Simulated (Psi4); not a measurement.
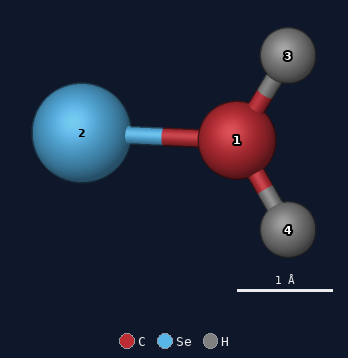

Figure 1. The structure (ball-and-stick view, seen at an oblique angle; atoms are numbered from 1 in the order of the input).

**Single-point calculation of CH$_{2}$Se (part 1 of 2)**

- system: CH$_{2}$Se, multiplicity 3, SMILES C=[Se]
- method: OMP2/def2-TZVPP, UHF (Psi4 1.11)

The geometry is that of the parent species in another charge or spin state. The geometry comes from this level: PBE0-D4/def2-TZVP.

**The input (calc.py)**
```python
import psi4

psi4.set_memory('2200 MB')
psi4.set_num_threads(1)
psi4.set_output_file('ch2se.out', False)

m = psi4.geometry("""
0 3
C     -0.129440    -0.027430    -0.068180
Se     1.384110     0.293380     0.729180
H     -0.586530    -1.013730    -0.053570
H     -0.668140     0.747780    -0.607410
units angstrom
symmetry c1
""")

psi4.set_options({
    'reference': 'uhf',
    'puream': True,
    'e_convergence': 1e-09,
    'd_convergence': 1e-08,
    'scf_type': 'pk',
    'num_frozen_docc': 10,
    'maxiter': 100,
})

E = psi4.energy("omp2/def2-TZVPP", molecule=m)
print(f'omp2/def2-TZVPP energy: {E:.10f} Eh')
```

Run on 1 thread of AMD EPYC (Zen 3), 32 GiB of memory available, shared host.

Launched with:
```bash
python calc.py
```

**What the program printed**
```
Psi4 1.11 release

   => Loading Basis Set <=

    Name: DEF2-TZVPP
    Role: ORBITAL
    Keyword: BASIS

         ---------------------------------------------------------
                                   SCF
                              UHF Reference
                        1 Threads,   2098 MiB Core
         ---------------------------------------------------------

  ==> Geometry <==

    Molecular point group: c1
    Full point group: C1

    Geometry (in Angstrom), charge = 0, multiplicity = 3:

       Center              X                  Y                   Z               Mass
    ------------   -----------------  -----------------  -----------------  -----------------
         C           -1.277028595215    -0.270676990300    -0.672756856354    12.000000000000
         SE           0.236521404785     0.050133009700     0.124603143646    79.916521800000
         H           -1.734118595215    -1.256976990300    -0.658146856354     1.007825032230
         H           -1.815728595215     0.504533009700    -1.211986856354     1.007825032230

  Running in c1 symmetry.

  Rotational constants: A =      9.79227  B =      0.41945  C =      0.40222 [cm^-1]
  Rotational constants: A = 293564.79030  B =  12574.71735  C =  12058.20931 [MHz]
  Nuclear repulsion =   82.595050733865449

  Charge       = 0
  Multiplicity = 3
  Electrons    = 42
  Nalpha       = 22
  Nbeta        = 20

  ==> Algorithm <==

  SCF Algorithm Type is PK.
  DIIS enabled.
  MOM disabled.
  Fractional occupation disabled.
  Guess Type is SAD.
  Energy threshold   = 1.00e-09
  Density threshold  = 1.00e-08
  Integral threshold = 1.00e-12

  ==> Primary Basis <==

  Basis Set: DEF2-TZVPP
    Blend: DEF2-TZVPP
    Number of shells: 39
    Number of basis functions: 107
    Number of Cartesian functions: 121
    Spherical Harmonics?: true
    Max angular momentum: 3

  ==> Integral Setup <==

  Using in-core PK algorithm.
   Calculation information:
      Number of atoms:                   4
      Number of AO shells:              39
      Number of primitives:             75
      Number of atomic orbitals:       121
      Number of basis functions:       107

      Integral cutoff                 1.00e-12
      Number of threads:                 1

  Performing in-core PK
  Using 33391062 doubles for integral storage.
  We computed 291154 shell quartets total.
  Whereas there are 304590 unique shell quartets.

  ==> DiskJK: Disk-Based J/K Matrices <==

    J tasked:                  Yes
    K tasked:                  Yes
    wK tasked:                  No
    Memory [MiB]:             1573
    Schwarz Cutoff:          1E-12

  Minimum eigenvalue in the overlap matrix is 6.0530898145E-04.
  Reciprocal condition number of the overlap matrix is 9.8432723038E-05.
    Using symmetric orthogonalization.

  ==> Pre-Iterations <==

  SCF Guess: Superposition of Atomic Densities via on-the-fly atomic UHF (no occupation information).

   -------------------------
    Irrep   Nso     Nmo
   -------------------------
     A        107     107
   -------------------------
    Total     107     107
   -------------------------

  ==> Iterations <==

                        Total Energy        Delta E     RMS |[F,P]|

   @UHF iter SAD: -2435.50166312025704   -2.43550e+03   0.00000e+00
   @UHF iter   1: -2438.34568776158949   -2.84402e+00   1.58377e-02 ADIIS/DIIS
   @UHF iter   2: -2438.67804341109013   -3.32356e-01   9.46992e-03 ADIIS/DIIS
   @UHF iter   3: -2438.81573168913656   -1.37688e-01   6.60535e-04 ADIIS/DIIS
   @UHF iter   4: -2438.82044033704005   -4.70865e-03   2.47375e-04 ADIIS/DIIS
   @UHF iter   5: -2438.82189786729577   -1.45753e-03   1.46262e-04 ADIIS/DIIS
   @UHF iter   6: -2438.82248012093396   -5.82254e-04   6.83470e-05 DIIS
   @UHF iter   7: -2438.82267763329128   -1.97512e-04   2.93352e-05 DIIS
   @UHF iter   8: -2438.82271502592721   -3.73926e-05   7.34923e-06 DIIS
   @UHF iter   9: -2438.82271682412147   -1.79819e-06   1.77058e-06 DIIS
   @UHF iter  10: -2438.82271690953348   -8.54120e-08   3.87572e-07 DIIS
   @UHF iter  11: -2438.82271691302412   -3.49064e-09   1.43992e-07 DIIS
   @UHF iter  12: -2438.82271691354117   -5.17048e-10   6.30627e-08 DIIS
   @UHF iter  13: -2438.82271691366577   -1.24601e-10   2.25841e-08 DIIS
   @UHF iter  14: -2438.82271691367987   -1.40972e-11   5.04717e-09 DIIS
  Energy and wave function converged.

  ==> Post-Iterations <==

   @Spin Contamination Metric:   2.847085065E-02
   @S^2 Expected:                2.000000000E+00
   @S^2 Observed:                2.028470851E+00
   @S   Expected:                1.000000000E+00
   @S   Observed:                1.000000000E+00

    Orbital Energies [Eh]
    ---------------------

    Alpha Occupied:

       1A   -460.850709     2A    -60.654117     3A    -54.258779
       4A    -54.253822     5A    -54.253196     6A    -11.253495
       7A     -8.923235     8A     -6.665655     9A     -6.650985
      10A     -6.649381    11A     -2.647542    12A     -2.645107
      13A     -2.640523    14A     -2.634326    15A     -2.634080
      16A     -1.053785    17A     -0.831629    18A     -0.622527
      19A     -0.525691    20A     -0.481776    21A     -0.412679
      22A     -0.298054

    Alpha Virtual:

      23A      0.146542    24A      0.187619    25A      0.199609
      26A      0.261944    27A      0.301412    28A      0.314743
      29A      0.329525    30A      0.362555    31A      0.366819
      32A      0.376116    33A      0.378371    34A      0.423459
      35A      0.482796    36A      0.553309    37A      0.598701
      38A      0.695705    39A      0.722446    40A      0.737754
      41A      0.918148    42A      0.995147    43A      0.999247
      44A      1.048807    45A      1.064777    46A      1.190115
      47A      1.191320    48A      1.210383    49A      1.313110
      50A      1.358877    51A      1.418190    52A      1.447853
      53A      1.468659    54A      1.507997    55A      1.561293
      56A      1.589738    57A      1.595316    58A      1.623790
      59A      1.668708    60A      1.670704    61A      1.710583
      62A      1.719442    63A      1.739001    64A      1.743560
      65A      1.876599    66A      2.015425    67A      2.017333
      68A      2.131852    69A      2.255790    70A      2.458967
      71A      2.859878    72A      2.962452    73A      2.980950
      74A      3.049635    75A      3.262714    76A      3.300438
      77A      3.319063    78A      3.342379    79A      3.367214
      80A      3.501990    81A      3.510410    82A      3.647144
      83A      3.661582    84A      3.811227    85A      3.845717
      86A      3.862241    87A      3.866788    88A      3.916183
      89A      3.999293    90A      4.017990    91A      4.095162
      92A      4.101804    93A      4.205819    94A      4.233922
      95A      4.317508    96A      4.427100    97A      4.522284
      98A      4.945594    99A      4.984620   100A      5.023527
     101A      5.211601   102A      5.388834   103A      5.565466
     104A      5.701881   105A      5.869652   106A      7.761713
     107A     23.879894

    Beta Occupied:

       1A   -460.846789     2A    -60.652005     3A    -54.252567
       4A    -54.250946     5A    -54.249430     6A    -11.231689
       7A     -8.915396     8A     -6.650953     9A     -6.642914
      10A     -6.641337    11A     -2.640359    12A     -2.638888
      13A     -2.632394    14A     -2.632143    15A     -2.630554
      16A     -0.967799    17A     -0.738839    18A     -0.584823
      19A     -0.487673    20A     -0.362347

    Beta Virtual:

      21A      0.005493    22A      0.105685    23A      0.168406
      24A      0.198832    25A      0.208218    26A      0.272767
      27A      0.314405    28A      0.333071    29A      0.369761
      30A      0.405144    31A      0.415602    32A      0.421515
      33A      0.442860    34A      0.465715    35A      0.531061
      36A      0.570850    37A      0.632257    38A      0.720798
      39A      0.747917    40A      0.783316    41A      0.932409
      42A      1.011499    43A      1.034693    44A      1.071116
      45A      1.088448    46A      1.214493    47A      1.215997
      48A      1.231247    49A      1.346827    50A      1.411306
      51A      1.451925    52A      1.464063    53A      1.481024
      54A      1.537205    55A      1.605468    56A      1.614300
      57A      1.628229    58A      1.666922    59A      1.695558
      60A      1.712738    61A      1.738890    62A      1.761107
      63A      1.777838    64A      1.779203    65A      1.898210
      66A      2.043516    67A      2.046405    68A      2.156170
      69A      2.268131    70A      2.482603    71A      2.871739
      72A      2.970286    73A      3.018089    74A      3.081924
      75A      3.309529    76A      3.311771    77A      3.354525
      78A      3.376853    79A      3.387590    80A      3.530851
      81A      3.531704    82A      3.655550    83A      3.678987
      84A      3.822833    85A      3.866028    86A      3.874127
      87A      3.888482    88A      3.935808    89A      4.010103
      90A      4.024763    91A      4.104359    92A      4.110568
      93A      4.208390    94A      4.239150    95A      4.324718
      96A      4.434657    97A      4.527357    98A      4.961173
      99A      4.991438   100A      5.028721   101A      5.231793
     102A      5.394419   103A      5.572275   104A      5.709803
     105A      5.877222   106A      7.772173   107A     23.894285

    Final Occupation by Irrep:
              A
    DOCC [    20 ]
    SOCC [     2 ]
    NA   [    22 ]
    NB   [    20 ]

  @UHF Final Energy: -2438.82271691367987

   => Energetics <=

    Nuclear Repulsion Energy =             82.5950507338654489
    One-Electron Energy =               -3560.3446009446493008
    Two-Electron Energy =                1038.9268332971041673
    Total Energy =                      -2438.8227169136798693

  UHF NO Occupations:
  HONO-2 :   20  A 1.9937722
  HONO-1 :   21  A 1.0000000
  HONO-0 :   22  A 1.0000000
  LUNO+0 :   23  A 0.0062278
  LUNO+1 :   24  A 0.0049581
  LUNO+2 :   25  A 0.0021360
  LUNO+3 :   26  A 0.0004661

Computation Completed

Properties will be evaluated at   0.000000,   0.000000,   0.000000 [a0]

Properties computed using the SCF density matrix

 Multipole Moments:

 ------------------------------------------------------------------------------------
     Multipole            Electronic (a.u.)      Nuclear  (a.u.)        Total (a.u.)
 ------------------------------------------------------------------------------------

 L = 1.  Multiply by 2.5417464519 to convert [e a0] to [Debye]
 Dipole X            :          5.7195513           -5.9909817           -0.2714304
 Dipole Y            :          1.2123299           -1.2698650           -0.0575351
 Dipole Z            :          3.0131575           -3.1561600           -0.1430025
 Magnitude           :                                                    0.3121449

 ------------------------------------------------------------------------------------

	total time  =          4 seconds =       0.07 minutes
  Constructing Basis Sets for DFOCC...

   => Loading Basis Set <=

    Name: (DEF2-TZVPP AUX)
    Role: JKFIT
    Keyword: DF_BASIS_SCF

   => Loading Basis Set <=

    Name: (DEF2-TZVPP AUX)
    Role: RIFIT
    Keyword: DF_BASIS_CC
```

Timing: the Psi4 run behind this (4 atoms in its input) took 2.8 min (wall time) on one thread of AMD EPYC 7R43 (Zen 3). The machine was shared, so the time is rough.
